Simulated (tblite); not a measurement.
CH12OSi5: geometry relaxation

System: CH12OSi5.
Method: GFN2-xTB geometry optimisation, gas phase (tblite 0.8.0).

It belongs to a series of runs on one base structure; here: constitutional isomer.

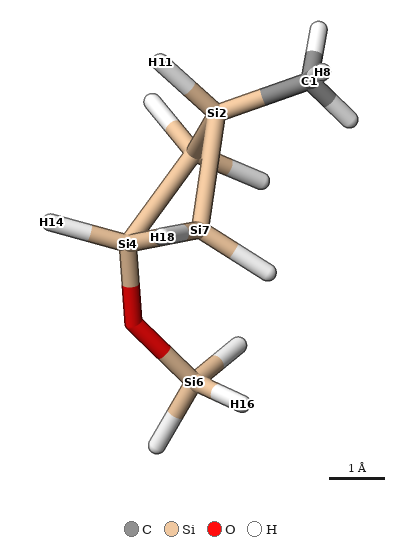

Figure 1. The starting structure (stick view, seen at an oblique angle; atoms are numbered from 1 in the order of the input). Bond lengths as drawn: C–H 1.09 to 1.10 Å, C–Si 1.83 Å, H–Si 1.47 to 1.50 Å, O–Si 1.65 to 1.66 Å and Si–Si 2.28 to 2.30 Å.

### Results in brief

- outcome: converged
- total energy: −571.7706 eV
- hardware: 1 CPU thread, shared host
- wall time: 1.6 s
- peak memory: 0.18 GiB

### Input file
```
{"job": {"kind": "relax", "xc": "GFN2-xTB", "basis": "xTB"}, "charge": 0, "multiplicity": 1}
C      2.907300     1.331900    -0.243900
Si     2.016200    -0.237600     0.036800
Si     0.374800    -0.076500     1.616900
Si    -0.867300    -1.450100     0.257300
O     -2.478100    -1.102000     0.204400
Si    -3.523200     0.165600    -0.041500
Si     0.371900    -0.641700    -1.487000
H      3.548900     1.281900    -1.122400
H      2.214900     2.168400    -0.397700
H      3.535400     1.595900     0.609500
H      2.915500    -1.412100     0.262300
H      0.716300    -0.636800     2.947800
H     -0.196300     1.307700     1.692800
H     -0.626800    -2.902200     0.530300
H     -4.919700    -0.307700     0.049700
H     -3.271400     0.756100    -1.363600
H     -3.271900     1.197100     1.003700
H      0.728700    -1.649800    -2.526300
H     -0.185000     0.621400    -2.036500
```

The first line tells a small driver script what to run in tblite; the rest is the geometry in Å.

Launched with:
```bash
OMP_NUM_THREADS=1 python <driver script> task.json out
```

### Log
```
step      E/eV     max force
  0    -570.98443    1.922
  1    -571.11018    0.739
  2    -571.17360    0.534
  3    -571.22084    0.623
  4    -571.30395    0.663
  5    -571.37442    0.604
  6    -571.43492    0.526
  7    -571.47498    0.475
  8    -571.50279    0.417
  9    -571.51992    0.264
 10    -571.53194    0.259
 11    -571.54253    0.237
 12    -571.55237    0.260
 13    -571.56043    0.238
 14    -571.56659    0.158
 15    -571.57153    0.163
 16    -571.57564    0.142
 17    -571.57973    0.137
 18    -571.58379    0.140
 19    -571.58750    0.149
 20    -571.59148    0.171
 21    -571.59629    0.237
 22    -571.60118    0.258
 23    -571.60516    0.198
 24    -571.60815    0.123
 25    -571.61064    0.141
 26    -571.61316    0.152
 27    -571.61566    0.171
 28    -571.61789    0.119
 29    -571.62009    0.101
 30    -571.62255    0.130
 31    -571.62504    0.149
 32    -571.62718    0.135
 33    -571.62900    0.106
 34    -571.63084    0.135
 35    -571.63300    0.139
 36    -571.63526    0.174
 37    -571.63714    0.134
 38    -571.63887    0.082
 39    -571.64115    0.120
 40    -571.64458    0.189
 41    -571.64909    0.253
 42    -571.65322    0.191
 43    -571.65560    0.069
 44    -571.65682    0.087
 45    -571.65822    0.120
 46    -571.66042    0.161
 47    -571.66320    0.149
 48    -571.66526    0.092
 49    -571.66613    0.109
 50    -571.66719    0.082
 51    -571.66816    0.062
 52    -571.66914    0.058
 53    -571.66988    0.066
 54    -571.67090    0.067
 55    -571.67200    0.081
 56    -571.67355    0.097
 57    -571.67500    0.102
 58    -571.67607    0.095
 59    -571.67694    0.085
 60    -571.67795    0.129
 61    -571.67928    0.151
 62    -571.68106    0.140
 63    -571.68289    0.124
 64    -571.68413    0.089
 65    -571.68487    0.059
 66    -571.68535    0.079
 67    -571.68587    0.107
 68    -571.68670    0.106
 69    -571.68819    0.091
 70    -571.68961    0.095
 71    -571.69083    0.061
 72    -571.69148    0.056
 73    -571.69186    0.041
 74    -571.69226    0.043
 75    -571.69283    0.046
 76    -571.69356    0.057
 77    -571.69443    0.074
 78    -571.69552    0.080
 79    -571.69699    0.077
 80    -571.69887    0.091
 81    -571.70091    0.103
 82    -571.70268    0.100
 83    -571.70409    0.096
 84    -571.70505    0.090
 85    -571.70587    0.062
 86    -571.70661    0.061
 87    -571.70732    0.073
 88    -571.70820    0.072
 89    -571.70953    0.084
 90    -571.71065    0.080
 91    -571.71186    0.062
 92    -571.71270    0.051
 93    -571.71335    0.097
 94    -571.71393    0.046
 95    -571.71430    0.038
 96    -571.71463    0.035
 97    -571.71486    0.037
 98    -571.71528    0.053
 99    -571.71564    0.045
100    -571.71609    0.044
101    -571.71644    0.040
102    -571.71669    0.040
103    -571.71689    0.045
104    -571.71712    0.042
105    -571.71733    0.031
106    -571.71748    0.026
107    -571.71759    0.024
108    -571.71768    0.021
109    -571.71778    0.036
110    -571.71785    0.018
111    -571.71791    0.015
112    -571.71794    0.014
113    -571.71798    0.012
114    -571.71802    0.014
115    -571.71806    0.017
116    -571.71813    0.020
117    -571.71823    0.027
118    -571.71840    0.042
119    -571.71867    0.053
120    -571.71904    0.053
121    -571.71950    0.038
122    -571.72002    0.035
123    -571.72052    0.046
124    -571.72102    0.050
125    -571.72160    0.051
126    -571.72233    0.055
127    -571.72324    0.076
128    -571.72401    0.142
129    -571.72352    0.258
130    -571.72799    0.149
131    -571.73101    0.182
132    -571.73453    0.421
133    -571.71424    0.606
134    -571.74083    0.175
135    -571.74358    0.260
136    -571.74676    0.175
137    -571.75135    0.278
138    -571.75141    0.309
139    -571.75454    0.097
140    -571.75608    0.138
141    -571.75923    0.241
142    -571.76206    0.147
143    -571.76505    0.176
144    -571.76723    0.097
145    -571.76641    0.166
146    -571.76799    0.106
147    -571.76851    0.094
148    -571.76891    0.034
149    -571.76921    0.078
150    -571.76954    0.051
151    -571.76984    0.041
152    -571.77003    0.034
153    -571.77022    0.025
154    -571.77041    0.021
155    -571.77045    0.018
156    -571.77052    0.016
157    -571.77056    0.015
158    -571.77060    0.011
159    -571.77062    0.008
```

### Trajectory as extended XYZ (Å, eV, eV/Å), 6 of the 160 frames kept, from step=0 to step=159
```
19
Properties=species:S:1:pos:R:3:forces:R:3 step=0 energy=-570.98443
C     2.9073    1.3319   -0.2439    1.0550   1.5940  -0.1990
Si    2.0162   -0.2376    0.0368    0.1950  -1.2320   0.3040
Si    0.3748   -0.0765    1.6169   -0.3390   0.1000   1.2010
Si   -0.8673   -1.4501    0.2573   -0.6510  -0.3670   0.1900
O    -2.4781   -1.1020    0.2044   -0.5940   0.6530  -0.1640
Si   -3.5232    0.1656   -0.0415    0.3430  -0.3140   0.3580
Si    0.3719   -0.6417   -1.4870   -0.2100  -0.5390  -1.2800
H     3.5489    1.2819   -1.1224    0.0440   0.1060   0.0640
H     2.2149    2.1684   -0.3977    0.1650  -0.2630   0.0350
H     3.5354    1.5959    0.6095    0.0060   0.0460  -0.1670
H     2.9155   -1.4121    0.2623   -0.0320   0.3930  -0.0860
H     0.7163   -0.6368    2.9478   -0.1600   0.4050  -0.0420
H    -0.1963    1.3077    1.6928    0.2300  -0.4130   0.2640
H    -0.6268   -2.9022    0.5303   -0.4930   0.3420  -0.0780
H    -4.9197   -0.3077    0.0497    0.4400  -0.1330   0.0170
H    -3.2714    0.7561   -1.3636    0.0560  -0.1460   0.0960
H    -3.2719    1.1971    1.0037   -0.0040  -0.3700  -0.2670
H     0.7287   -1.6498   -2.5263   -0.2000   0.4720  -0.0540
H    -0.1850    0.6214   -2.0365    0.1490  -0.3340  -0.1930
19
Properties=species:S:1:pos:R:3:forces:R:3 step=32 energy=-571.62718
C     3.0318    1.4774   -0.2671    0.0080   0.0470  -0.0080
Si    2.0506   -0.1382    0.0276    0.1280   0.0430  -0.0110
Si    0.4009   -0.2361    1.7189   -0.0260   0.0200   0.0690
Si   -0.9527   -1.4911    0.2721   -0.0010  -0.0230   0.0050
O    -2.4928   -0.9440    0.1694   -0.0030   0.0200  -0.0050
Si   -3.5807    0.2252   -0.0466    0.0150   0.0140   0.0160
Si    0.4043   -0.8308   -1.5226   -0.0160  -0.0140  -0.0830
H     3.6775    1.3955   -1.1394   -0.0360  -0.0230   0.0230
H     2.3813    2.3329   -0.4283   -0.0510  -0.0480   0.0120
H     3.6699    1.7127    0.5826   -0.0380  -0.0250  -0.0160
H     3.1384   -1.1270    0.2096   -0.0200  -0.0290   0.0060
H     0.7058   -0.7125    3.0737    0.0450  -0.0360   0.0340
H    -0.1641    1.0980    1.9819   -0.0120   0.0600   0.0670
H    -1.2468   -2.9058    0.5309    0.0120  -0.0310   0.0060
H    -4.8668   -0.4490    0.0768   -0.0200  -0.0020  -0.0010
H    -3.3600    0.8021   -1.3698   -0.0050   0.0120  -0.0550
H    -3.3613    1.2341    0.9875   -0.0080   0.0200   0.0330
H     0.7133   -1.7567   -2.6204    0.0420  -0.0390  -0.0090
H    -0.1585    0.3225   -2.2443   -0.0140   0.0360  -0.0840
19
Properties=species:S:1:pos:R:3:forces:R:3 step=64 energy=-571.68413
C     2.8884    1.5822   -0.2862   -0.0160  -0.0180  -0.0060
Si    2.0700   -0.1166    0.0237   -0.0280  -0.0160   0.0140
Si    0.4810   -0.3371    1.7714    0.0230   0.0050  -0.0040
Si   -0.9771   -1.3928    0.2517   -0.0270  -0.0290   0.0280
O    -2.4484   -0.6851    0.1220    0.0300   0.0090  -0.0040
Si   -3.6411    0.3803   -0.0745    0.0200  -0.0190   0.0000
Si    0.4861   -0.9440   -1.5354    0.0220   0.0300  -0.0030
H     3.5159    1.5646   -1.1731    0.0040  -0.0170  -0.0050
H     2.1454    2.3607   -0.4324   -0.0350  -0.0090   0.0150
H     3.5155    1.8814    0.5495   -0.0160  -0.0110   0.0020
H     3.2098   -1.0437    0.1962    0.0530   0.0380  -0.0080
H     0.9190   -1.1759    2.8990   -0.0050   0.0040   0.0140
H     0.0688    0.9025    2.4545   -0.0230  -0.0230  -0.0130
H    -1.3864   -2.7890    0.5086   -0.0050   0.0870  -0.0180
H    -4.8749   -0.3885    0.0654    0.0080   0.0180  -0.0030
H    -3.4919    0.9654   -1.4069    0.0070  -0.0070  -0.0050
H    -3.4938    1.4003    0.9634    0.0070  -0.0030   0.0100
H     0.9263   -2.1275   -2.2888    0.0040  -0.0260  -0.0310
H     0.0774   -0.0282   -2.6156   -0.0240  -0.0140   0.0180
19
Properties=species:S:1:pos:R:3:forces:R:3 step=95 energy=-571.71430
C     2.5186    1.6190   -0.2929    0.0090   0.0110  -0.0090
Si    2.1544   -0.2234    0.0429   -0.0170  -0.0010   0.0090
Si    0.6135   -0.5520    1.8146   -0.0100   0.0220   0.0060
Si   -0.9489   -1.3789    0.2528    0.0170   0.0180  -0.0170
O    -2.1536   -0.2860    0.0473   -0.0110  -0.0020   0.0020
Si   -3.4942    0.5911   -0.1138    0.0160  -0.0010  -0.0010
Si    0.6180   -1.1607   -1.4994   -0.0110  -0.0120  -0.0130
H     3.0846    1.7559   -1.2096    0.0150   0.0090  -0.0050
H     1.5925    2.1761   -0.3963   -0.0190   0.0220   0.0070
H     3.0867    2.0718    0.5148   -0.0030   0.0090  -0.0060
H     3.4935   -0.8340    0.1585    0.0260  -0.0210   0.0030
H     1.0498   -1.5116    2.8434   -0.0190  -0.0090  -0.0080
H     0.2740    0.6342    2.6205   -0.0120  -0.0180   0.0020
H    -1.7016   -2.6231    0.4798    0.0010  -0.0340   0.0070
H    -4.6588   -0.2803    0.0458    0.0370  -0.0070   0.0010
H    -3.4383    1.1684   -1.4559    0.0110   0.0050   0.0020
H    -3.4397    1.6064    0.9367    0.0110   0.0070  -0.0020
H     1.0577   -2.4236   -2.1208   -0.0260   0.0130   0.0240
H     0.2819   -0.3399   -2.6757   -0.0150  -0.0100  -0.0010
19
Properties=species:S:1:pos:R:3:forces:R:3 step=127 energy=-571.72324
C     2.2635    1.6690   -0.3026   -0.0030   0.0240  -0.0060
Si    2.1065   -0.2050    0.0429    0.0340   0.0400  -0.0200
Si    0.6229   -0.6615    1.8405   -0.0270   0.0610  -0.0360
Si   -0.9271   -1.4816    0.2649    0.0310  -0.0340   0.0430
O    -2.0917   -0.3477    0.0654   -0.0190  -0.0140  -0.0020
Si   -3.2743    0.7233   -0.1346   -0.0090   0.0010  -0.0080
Si    0.6300   -1.2710   -1.4874    0.0240   0.0080   0.0410
H     2.7997    1.8632   -1.2271   -0.0020  -0.0080  -0.0190
H     1.2849    2.1327   -0.3910   -0.0180  -0.0250   0.0030
H     2.7958    2.1847    0.4916   -0.0020  -0.0140   0.0220
H     3.5151   -0.6427    0.1248    0.0140  -0.0490   0.0080
H     1.0809   -1.6560    2.8242    0.0280  -0.0200  -0.0090
H     0.2664    0.4794    2.7050   -0.0100  -0.0280  -0.0220
H    -1.6963   -2.7180    0.4931   -0.0420   0.0360  -0.0110
H    -4.5332   -0.0073   -0.0021   -0.0130   0.0280  -0.0080
H    -3.1050    1.2905   -1.4749    0.0070  -0.0170   0.0490
H    -3.1144    1.7331    0.9146    0.0160  -0.0340  -0.0360
H     1.0896   -2.5532   -2.0519    0.0190   0.0130   0.0390
H     0.2770   -0.5226   -2.7031   -0.0280   0.0320  -0.0280
19
Properties=species:S:1:pos:R:3:forces:R:3 step=159 energy=-571.77062
C     1.6908    1.7528   -0.3222    0.0020   0.0050  -0.0010
Si    1.9334   -0.1102    0.0235   -0.0040   0.0000  -0.0020
Si    0.5888   -0.8033    1.8558    0.0070  -0.0030   0.0010
Si   -0.9413   -1.7118    0.3099   -0.0020  -0.0010   0.0040
O    -2.1625   -0.6204    0.1151   -0.0020   0.0030  -0.0040
Si   -2.6532    0.8859   -0.1620    0.0000   0.0030  -0.0030
Si    0.5973   -1.4094   -1.4503   -0.0030  -0.0020   0.0020
H     2.1423    2.0536   -1.2634   -0.0010  -0.0010  -0.0010
H     0.6311    1.9895   -0.3771   -0.0020  -0.0020   0.0000
H     2.1238    2.3712    0.4589    0.0020   0.0000   0.0030
H     3.4000   -0.2922    0.0610    0.0020  -0.0010   0.0010
H     1.2205   -1.8059    2.7316   -0.0010  -0.0010  -0.0030
H     0.1413    0.2199    2.8157   -0.0020   0.0040   0.0020
H    -1.7664   -2.9106    0.5233    0.0010   0.0010   0.0020
H    -4.1088    0.8146   -0.1532    0.0030  -0.0010   0.0010
H    -2.1133    1.3042   -1.4578    0.0000   0.0010   0.0010
H    -2.1202    1.7405    0.9017    0.0000  -0.0070  -0.0030
H     1.2289   -2.6617   -1.9023    0.0000   0.0030  -0.0020
H     0.1576   -0.7975   -2.7157    0.0010   0.0000   0.0000
```

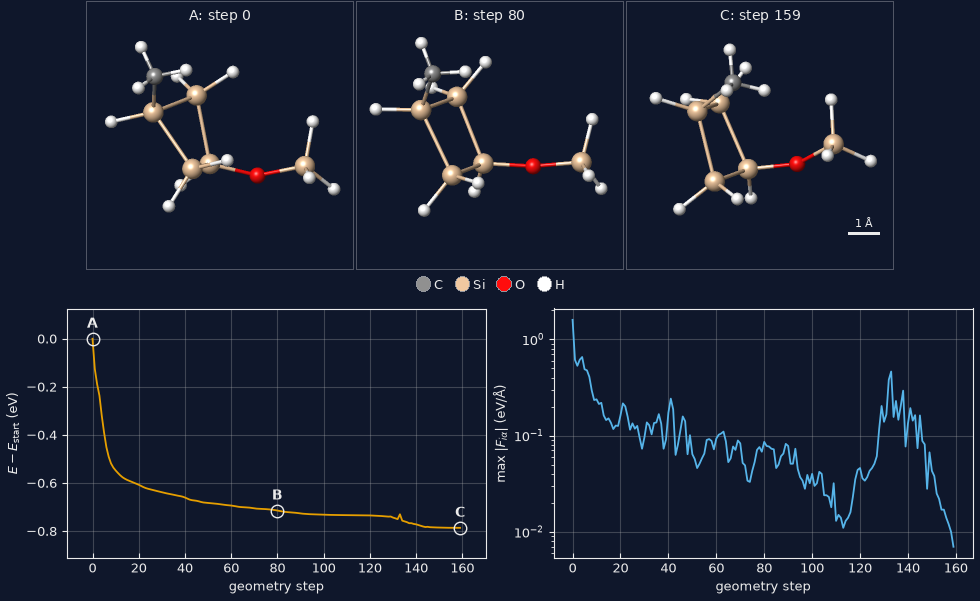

Figure 2. Frames of the relaxation (ball-and-stick view, seen at a tilt) above the curves, on which the letters mark them (steps are counted from 0).

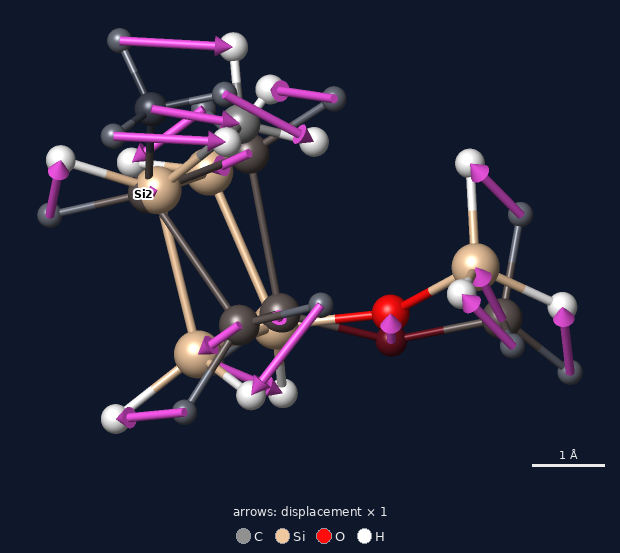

Figure 3. Start (faint) and end (solid) with the displacements as pink arrows, at true length (ball-and-stick view, seen at a tilt). The two geometries are laid on each other by the best rigid fit. Over 159 geometry steps the energy falls by 0.786 eV. Largest force component: 1.6 eV/Å at the start, 0.007 eV/Å at the end. The largest move after the best rigid fit is that of H19, 1.61 Å. By element the largest moves are H 1.61 Å, C 1.27 Å, Si 1.15 Å, O 0.59 Å. Among the contacts that change: Si2–Si3 2.284 → 2.376 Å, C1–Si2 1.827 → 1.910 Å, Si4–Si7 2.287 → 2.357 Å, Si3–Si4 2.297 → 2.357 Å. Among the angles that change: O5–Si4–H14 111.6° → 98.1°, Si3–Si4–H14 112.7° → 125.7°, Si7–Si4–H14 113.3° → 125.4°. (Atoms are counted from 1 in the order of the input.)

Hardware used: one thread of Arm Neoverse V2. The machine was shared with other jobs.
